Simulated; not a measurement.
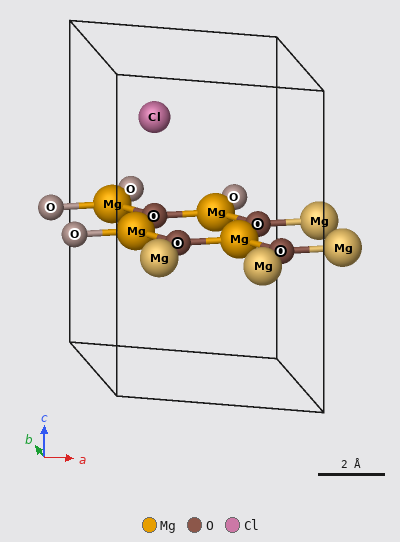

Fig. 1: The structure (ball-and-stick view of the cell of the calculation, with the vacuum cut short, seen slightly off an axis; neighbours outside the cell are drawn fainter). An atom can appear more than once, as a periodic image.

## Run report: Mg4ClO4, single-point calculation (part 1 of 2)

System: Mg4ClO4 (slab, 9 atoms in the cell).
Method: DFT PBE+D3(BJ), scalar-relativistic, plane waves, PAW, PAW set soft_1, spin-polarised.

Figures and captions count atoms from 1; the log counts them from 0 in places.

Input file
```yaml
crystal:
  lattice:
    - [6.5890342365, 1.0e-10, 0.0]
    - [-3.2945171183, 5.7062710352, 0.0]
    - [0.0, 0.0, 17.4]
  atoms:
    - { symbol: Mg, position: [0.1666666667, 0.3333333333, 0.2298850575] }
    - { symbol: Mg, position: [0.1666666667, 0.8333333333, 0.2298850575] }
    - { symbol: Mg, position: [0.6666666667, 0.3333333333, 0.2298850575] }
    - { symbol: Mg, position: [0.6666666667, 0.8333333333, 0.2298850575] }
    - { symbol: O, position: [0.3333333333, 0.1666666667, 0.2298850575] }
    - { symbol: O, position: [0.3333333333, 0.6666666667, 0.2298850575] }
    - { symbol: O, position: [0.8333333333, 0.1666666667, 0.2298850575] }
    - { symbol: O, position: [0.8333333333, 0.6666666667, 0.2298850575] }
    - { symbol: Cl, position: [0.3333333333, 0.6666666667, 0.408045977], spin: 1.0 }
basis:
  ecutwfc: 420
kpoints:
  mp_grid: { grid: [6, 6, 1] }
hamiltonian:
  xc: pbe
  pseudopotentials: { kind: paw, paw: { folder: soft_1 } }
  dispersion: d3bj
scf:
  occupations: { method: gaussian, width: 0.05 }
output:
  forces: true
  eigenvalues: true
  populations: true
  write_density: true
  write_potential: true
  elf: true
  volumetric_format: npy
magnetization:
  spin_polarized: true
efield:
  axis: 3
  dipole_correction: true
  ramp_width: 0.04
```

Run on 1 thread of Arm Neoverse N1, 98 GiB of memory available, shared host.

Launch command:
```bash
dft run input.yaml --threads 1 --pin off --max-ram 3072MiB --backend cpu --events-out ev --progress --plain --runs-dir out
```

What the program printed
```
Engine: dft, aarch64-unknown-linux-gnu
Pseudopotentials: kind: paw
Pseudopotential: Mg, paw, valence charge 10, recommended cutoff 420 eV (normal), [file]
Pseudopotential: O, paw, valence charge 6, recommended cutoff 420 eV (normal), [file]
Pseudopotential: Cl, paw, valence charge 7, recommended cutoff 420 eV (normal), [file]
Functional definition: PBE
  parameter kappa = 0.804
  parameter beta = 0.06672455060314922
  exchange = pbe_x(kappa = kappa, mu = beta*pi^2/3)
  correlation = pbe_c(beta = beta)
Crystal: 9 atoms, lattice volume = 654.219 Å³
Basis set: ecut = 420 eV, 12611 PW (Γ), exchange–correlation on 90×90×240 points (8 copies of the dense FFT grid, shifted against one another)
Bands: 45, of which v1, the nominal top of the filled ones, is band 36 counted from 1 (35 counted from 0)
Symmetry: 6 space group operations
k-points: 7 of 36 (time reversal used)
Non-local potential: Mg, projectors of the file, l = 0: 3, l = 1: 2, l = 2: 1
Non-local potential: O, projectors of the file, l = 0: 2, l = 1: 2, l = 2: 1
Non-local potential: Cl, projectors of the file, l = 0: 2, l = 1: 2, l = 2: 1
PAW form: soft (Blöchl's): semilocal exchange-correlation on the pseudo side does not see the compensation charge
PAW one-centre angular grid: Mg, 110 points (default); XC on 64 Gauss nodes
PAW one-centre angular grid: O, 110 points (default); XC on 64 Gauss nodes
PAW one-centre angular grid: Cl, 110 points (default); XC on 64 Gauss nodes
Starting moments: Σ|m| = 1 μB on 1 of 9 sites
Initial wavefunctions: pseudopotential atomic-orbital guess
Functional: x = pbe(κ = 0.804, μ = 0.2195149727645171), c = pbe(β = 0.06672455060314922)
SCF iter   1: F=—  HF=-11064.924202 eV  |F-HF|=—  |Δ(HF+E_count)|=         —  Δρ=3.76e-2 (↑3.74e-2 ↓3.76e-2)  dr2=4.49e1  dr2_m=2.28e-2  M=1.000 μB ∫|m|=1.004 μB  β_m=1.00  ethr=3.10e-3  p=0.000 e·Å  D=9.30e-6 V/Å  ΔV_dip=-0.00 eV  dr2_dipole=3.88e-3  V_vac-E_F(+/−)=8.26/8.26 eV  ⟨swp⟩=10.5  Hψ=3143  notcnv=0  defer=6
efield: sawtooth ramp at fractional position 0.7990 (placed from the atoms, in the widest stretch of the axis that holds none; the zero of the levels goes with the place), width 0.0400; the density the first Hamiltonian is built on has a dipole p = 0.000 e·Å; the dipole correction subtracts the counter field D = 9.30e-6 V/Å, which shifts the + side's vacuum level by -0.00 eV against the − side's; the planar-averaged density in the ramp window peaks in size at 7.6e-6 e/Å³
preconditioner: auto → LDOS  [metal: Δε(μ)=0.002 eV  Ē_g=11.130 eV  σ=0.050 eV  W_gap=0.03  n_scr=64 (ndim 8)  ℏωp=8.1 eV  f_vac=0.676  D(μ)=26.71/eV (n_scr^D=212)]
spin=Collinear: LDOS preconditioning applied to the charge; magnetization (m = ρ↑ − ρ↓) channel mixes plain (no charge-response kernel on spin).
SCF iter   2: F=—  HF=-11053.988673 eV  |F-HF|=—  |Δ(HF+E_count)|=    1.09e1  Δρ=1.39e-2 (↑1.36e-2 ↓1.39e-2)  dr2=8.04e0  dr2_m=7.16e-3  M=1.000 μB ∫|m|=1.009 μB  β_m=0.30  ethr=3.10e-3  p=-0.442 e·Å  D=-1.22e-1 V/Å  ΔV_dip=2.13 eV  dr2_dipole=1.32e-1  V_vac-E_F(+/−)=8.15/6.02 eV  ⟨swp⟩=4.0  Hψ=1399  notcnv=0  defer=44  κ⁻¹=1.0e0(r=1)
SCF iter   3: F=—  HF=-11052.325775 eV  |F-HF|=—  |Δ(HF+E_count)|=    1.66e0  Δρ=9.48e-3 (↑7.16e-3 ↓9.48e-3)  dr2=1.52e0  dr2_m=9.11e-2  M=1.000 μB ∫|m|=1.006 μB  β_m=0.30  ethr=3.10e-3  p=-0.504 e·Å  D=-1.39e-1 V/Å  ΔV_dip=2.43 eV  dr2_dipole=8.78e-2  V_vac-E_F(+/−)=8.04/5.61 eV  ⟨swp⟩=3.1  Hψ=1143  notcnv=0  defer=54  κ⁻¹=9.4e-2(r=2)
SCF iter   4: F=—  HF=-11052.218214 eV  |F-HF|=—  |Δ(HF+E_count)|=   1.08e-1  Δρ=1.22e-2 (↑3.75e-3 ↓1.22e-2)  dr2=7.53e-1  dr2_m=2.63e-1  M=1.000 μB ∫|m|=1.029 μB  β_m=0.30  ethr=2.14e-3  p=-0.477 e·Å  D=-1.32e-1 V/Å  ΔV_dip=2.30 eV  dr2_dipole=1.28e-3  V_vac-E_F(+/−)=7.89/5.59 eV  ⟨swp⟩=2.3  Hψ=819  notcnv=0  defer=56  κ⁻¹=1.2e-2(r=3)
SCF iter   5: F=—  HF=-11052.270447 eV  |F-HF|=—  |Δ(HF+E_count)|=   5.22e-2  Δρ=7.12e-3 (↑3.86e-3 ↓7.12e-3)  dr2=4.51e-1  dr2_m=9.53e-2  M=1.000 μB ∫|m|=1.022 μB  β_m=1.00  ethr=1.06e-3  p=-0.527 e·Å  D=-1.46e-1 V/Å  ΔV_dip=2.54 eV  dr2_dipole=3.25e-2  V_vac-E_F(+/−)=7.92/5.38 eV  ⟨swp⟩=2.9  Hψ=904  notcnv=0  defer=57  κ⁻¹=4.1e-3(r=4)
SCF iter   6: F=—  HF=-11052.383462 eV  |F-HF|=—  |Δ(HF+E_count)|=   1.13e-1  Δρ=3.10e-3 (↑2.91e-3 ↓3.10e-3)  dr2=3.12e-1  dr2_m=1.24e-2  M=1.000 μB ∫|m|=1.055 μB  β_m=1.00  ethr=6.35e-4  p=-0.541 e·Å  D=-1.50e-1 V/Å  ΔV_dip=2.60 eV  dr2_dipole=4.05e-2  V_vac-E_F(+/−)=7.71/5.11 eV  ⟨swp⟩=4.4  Hψ=1146  notcnv=0  defer=48  κ⁻¹=5.0e-4(r=5)
SCF iter   7: F=—  HF=-11052.374644 eV  |F-HF|=—  |Δ(HF+E_count)|=   8.82e-3  Δρ=1.97e-3 (↑1.97e-3 ↓1.39e-3)  dr2=1.64e-1  dr2_m=8.90e-4  M=1.000 μB ∫|m|=1.071 μB  β_m=0.30  ethr=4.39e-4  p=-0.521 e·Å  D=-1.44e-1 V/Å  ΔV_dip=2.51 eV  dr2_dipole=2.92e-2  V_vac-E_F(+/−)=7.58/5.07 eV  ⟨swp⟩=2.0  Hψ=944  notcnv=0  defer=48  κ⁻¹=7.7e-6(r=6)
SCF iter   8: F=—  HF=-11052.362406 eV  |F-HF|=—  |Δ(HF+E_count)|=   1.22e-2  Δρ=1.51e-3 (↑1.51e-3 ↓6.97e-4)  dr2=3.08e-2  dr2_m=5.49e-3  M=1.000 μB ∫|m|=1.072 μB  β_m=0.30  ethr=2.32e-4  p=-0.468 e·Å  D=-1.29e-1 V/Å  ΔV_dip=2.25 eV  dr2_dipole=6.02e-3  V_vac-E_F(+/−)=7.43/5.18 eV  ⟨swp⟩=3.3  Hψ=701  notcnv=0  defer=48  κ⁻¹=2.8e-6(r=7)
SCF iter   9: F=—  HF=-11052.362782 eV  |F-HF|=—  |Δ(HF+E_count)|=   3.76e-4  Δρ=1.47e-3 (↑1.19e-3 ↓1.47e-3)  dr2=3.81e-3  dr2_m=9.50e-3  M=0.999 μB ∫|m|=1.072 μB  β_m=0.30  ethr=4.34e-5  p=-0.438 e·Å  D=-1.21e-1 V/Å  ΔV_dip=2.11 eV  dr2_dipole=1.34e-4  V_vac-E_F(+/−)=7.35/5.24 eV  ⟨swp⟩=3.3  Hψ=805  notcnv=0  defer=45  κ⁻¹=2.2e-6(r=8)
SCF iter  10: F=—  HF=-11052.366164 eV  |F-HF|=—  |Δ(HF+E_count)|=   3.38e-3  Δρ=1.07e-3 (↑1.07e-3 ↓9.40e-4)  dr2=8.39e-4  dr2_m=5.87e-3  M=0.999 μB ∫|m|=1.072 μB  β_m=0.30  ethr=5.37e-6  p=-0.436 e·Å  D=-1.20e-1 V/Å  ΔV_dip=2.10 eV  dr2_dipole=5.14e-5  V_vac-E_F(+/−)=7.35/5.25 eV  ⟨swp⟩=2.0  Hψ=969  notcnv=0  defer=45  κ⁻¹=3.1e-6(r=8)
SCF iter  11: F=—  HF=-11052.368526 eV  |F-HF|=—  |Δ(HF+E_count)|=   2.36e-3  Δρ=1.07e-3 (↑8.35e-4 ↓1.07e-3)  dr2=1.69e-3  dr2_m=5.37e-3  M=0.998 μB ∫|m|=1.072 μB  β_m=0.30  ethr=1.18e-6  p=-0.434 e·Å  D=-1.20e-1 V/Å  ΔV_dip=2.09 eV  dr2_dipole=1.67e-4  V_vac-E_F(+/−)=7.34/5.25 eV  ⟨swp⟩=2.0  Hψ=742  notcnv=0  defer=45  κ⁻¹=3.1e-6(r=8)
SCF iter  12: F=—  HF=-11052.370597 eV  |F-HF|=—  |Δ(HF+E_count)|=   2.07e-3  Δρ=8.54e-4 (↑6.21e-4 ↓8.54e-4)  dr2=1.41e-3  dr2_m=3.23e-3  M=0.998 μB ∫|m|=1.072 μB  β_m=0.30  ethr=1.18e-6  p=-0.440 e·Å  D=-1.22e-1 V/Å  ΔV_dip=2.12 eV  dr2_dipole=2.07e-4  V_vac-E_F(+/−)=7.37/5.25 eV  ⟨swp⟩=2.6  Hψ=958  notcnv=0  defer=45  κ⁻¹=2.7e-5(r=8)
SCF iter  13: F=—  HF=-11052.372113 eV  |F-HF|=—  |Δ(HF+E_count)|=   1.52e-3  Δρ=1.07e-3 (↑3.97e-4 ↓1.07e-3)  dr2=7.06e-3  dr2_m=3.19e-3  M=0.998 μB ∫|m|=1.073 μB  β_m=0.30  ethr=1.18e-6  p=-0.440 e·Å  D=-1.22e-1 V/Å  ΔV_dip=2.12 eV  dr2_dipole=9.45e-4  V_vac-E_F(+/−)=7.38/5.26 eV  ⟨swp⟩=2.0  Hψ=809  notcnv=0  defer=45  κ⁻¹=1.4e-5(r=8)
SCF iter  14: F=—  HF=-11052.373256 eV  |F-HF|=—  |Δ(HF+E_count)|=   1.14e-3  Δρ=1.10e-3 (↑2.32e-4 ↓1.10e-3)  dr2=1.21e-2  dr2_m=2.58e-3  M=0.998 μB ∫|m|=1.073 μB  β_m=0.30  ethr=1.18e-6  p=-0.442 e·Å  D=-1.22e-1 V/Å  ΔV_dip=2.13 eV  dr2_dipole=1.63e-3  V_vac-E_F(+/−)=7.38/5.26 eV  ⟨swp⟩=2.1  Hψ=883  notcnv=0  defer=45  κ⁻¹=1.6e-6(r=8)
SCF iter  15: F=—  HF=-11052.373497 eV  |F-HF|=—  |Δ(HF+E_count)|=   2.41e-4  Δρ=9.41e-4 (↑1.02e-4 ↓9.41e-4)  dr2=1.04e-2  dr2_m=1.53e-3  M=0.999 μB ∫|m|=1.075 μB  β_m=1.20  ethr=1.18e-6  p=-0.447 e·Å  D=-1.24e-1 V/Å  ΔV_dip=2.15 eV  dr2_dipole=1.21e-3  V_vac-E_F(+/−)=7.40/5.25 eV  ⟨swp⟩=2.0  Hψ=865  notcnv=0  defer=45
Mixer restart at iter 15: flushing history
spin-set hold released at iteration 15 (site moments' squared step at or under half its running peak, from the soft ceiling on): the magnetisation degrees of freedom join the quasi-Newton model from the next iteration; the mixer history was flushed
SCF iter  16: F=—  HF=-11052.373961 eV  |F-HF|=—  |Δ(HF+E_count)|=   4.64e-4  Δρ=8.23e-4 (↑3.92e-4 ↓8.23e-4)  dr2=2.27e-2  dr2_m=2.94e-4  M=0.999 μB ∫|m|=1.076 μB  β_m=0.57  ethr=1.18e-6  p=-0.449 e·Å  D=-1.24e-1 V/Å  ΔV_dip=2.16 eV  dr2_dipole=3.07e-3  V_vac-E_F(+/−)=7.41/5.25 eV  ⟨swp⟩=2.4  Hψ=946  notcnv=0  defer=45
density mixer auto → msr1: a metal under ldos (density of states about μ 1.83 of a free-electron gas's, 64 screened modes)
SCF iter  17: F=—  HF=-11052.372414 eV  |F-HF|=—  |Δ(HF+E_count)|=   1.55e-3  Δρ=2.94e-4 (↑2.89e-4 ↓2.94e-4)  dr2=7.01e-3  dr2_m=7.92e-6  M=0.999 μB ∫|m|=1.077 μB  β_m=0.74  ethr=1.18e-6  p=-0.454 e·Å  D=-1.26e-1 V/Å  ΔV_dip=2.19 eV  dr2_dipole=1.10e-3  V_vac-E_F(+/−)=7.43/5.24 eV  ⟨swp⟩=2.2  Hψ=919  notcnv=0  defer=45
SCF iter  18: F=—  HF=-11052.372625 eV  |F-HF|=—  |Δ(HF+E_count)|=   2.11e-4  Δρ=8.40e-5 (↑7.40e-5 ↓8.40e-5)  dr2=2.50e-4  dr2_m=2.18e-5  M=0.999 μB ∫|m|=1.078 μB  β_m=0.85  ethr=1.18e-6  p=-0.456 e·Å  D=-1.26e-1 V/Å  ΔV_dip=2.19 eV  dr2_dipole=4.08e-5  V_vac-E_F(+/−)=7.43/5.23 eV  ⟨swp⟩=2.1  Hψ=947  notcnv=0  defer=45
SCF iter  19: F=—  HF=-11052.372693 eV  |F-HF|=—  |Δ(HF+E_count)|=   6.77e-5  Δρ=5.92e-5 (↑4.25e-5 ↓5.92e-5)  dr2=5.24e-5  dr2_m=4.99e-6  M=1.000 μB ∫|m|=1.079 μB  β_m=0.83  ethr=3.52e-7  p=-0.457 e·Å  D=-1.26e-1 V/Å  ΔV_dip=2.20 eV  dr2_dipole=1.75e-7  V_vac-E_F(+/−)=7.43/5.23 eV  ⟨swp⟩=2.4  Hψ=871  notcnv=0  defer=45
SCF iter  20: F=—  HF=-11052.372627 eV  |F-HF|=—  |Δ(HF+E_count)|=   6.56e-5  Δρ=1.39e-5 (↑1.39e-5 ↓1.02e-5)  dr2=2.52e-6  dr2_m=4.35e-7  M=1.000 μB ∫|m|=1.079 μB  β_m=0.84  ethr=7.38e-8  p=-0.457 e·Å  D=-1.26e-1 V/Å  ΔV_dip=2.20 eV  dr2_dipole=1.44e-7  V_vac-E_F(+/−)=7.43/5.23 eV  ⟨swp⟩=2.0  Hψ=837  notcnv=0  defer=45
SCF iter  21: F=—  HF=-11052.372635 eV  |F-HF|=—  |Δ(HF+E_count)|=   7.45e-6  Δρ=5.88e-6 (↑2.60e-6 ↓5.88e-6)  dr2=3.69e-7  dr2_m=7.33e-8  M=1.000 μB ∫|m|=1.079 μB  β_m=0.82  ethr=3.55e-9  p=-0.457 e·Å  D=-1.26e-1 V/Å  ΔV_dip=2.20 eV  dr2_dipole=5.69e-8  V_vac-E_F(+/−)=7.43/5.23 eV  ⟨swp⟩=2.0  Hψ=934  notcnv=0  defer=45
SCF iter  22: F=—  HF=-11052.372635 eV  |F-HF|=—  |Δ(HF+E_count)|=   7.32e-7  Δρ=1.33e-6 (↑9.08e-7 ↓1.33e-6)  dr2=2.10e-8  dr2_m=3.45e-9  M=1.000 μB ∫|m|=1.079 μB  β_m=0.78  ethr=1.41e-10  p=-0.457 e·Å  D=-1.26e-1 V/Å  ΔV_dip=2.20 eV  dr2_dipole=3.26e-10  V_vac-E_F(+/−)=7.43/5.23 eV  ⟨swp⟩=20.1  Hψ=5464  notcnv=0
SCF iter  23: F=-11052.372635 eV  HF=-11052.372635 eV  |F-HF|=3.77e-8  |Δ(HF+E_count)|=  7.53e-10  Δρ=2.98e-7 (↑2.79e-7 ↓2.98e-7)  dr2=5.77e-10  dr2_m=3.92e-10  M=1.000 μB ∫|m|=1.079 μB  ethr=2.96e-11  p=-0.457 e·Å  D=-1.26e-1 V/Å  ΔV_dip=2.20 eV  dr2_dipole=3.36e-11  V_vac-E_F(+/−)=7.43/5.23 eV  ⟨swp⟩=8.8  Hψ=3770  notcnv=0
SCF 1 converged in 23 iterations: F = -11052.372635 eV  dr2 = 5.77e-10
  greatest PAW one-centre occupation: 1.000 electrons in one spin orbital (limit 2), on the Mg atom at site 2 (counted from 0), in its partial waves of l = 1
```

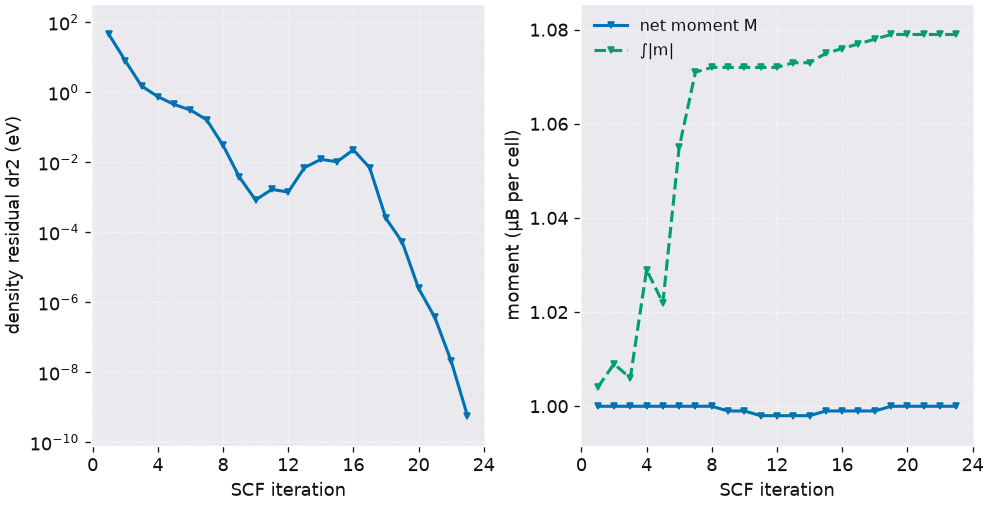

Fig. 2: Convergence of the self-consistent field: density residual dr2 and magnetic moment against the SCF iteration. The residual falls unevenly and jumps up by a factor of two or more 3 times on the way down. The net moment stays at 1.0 μB per cell.
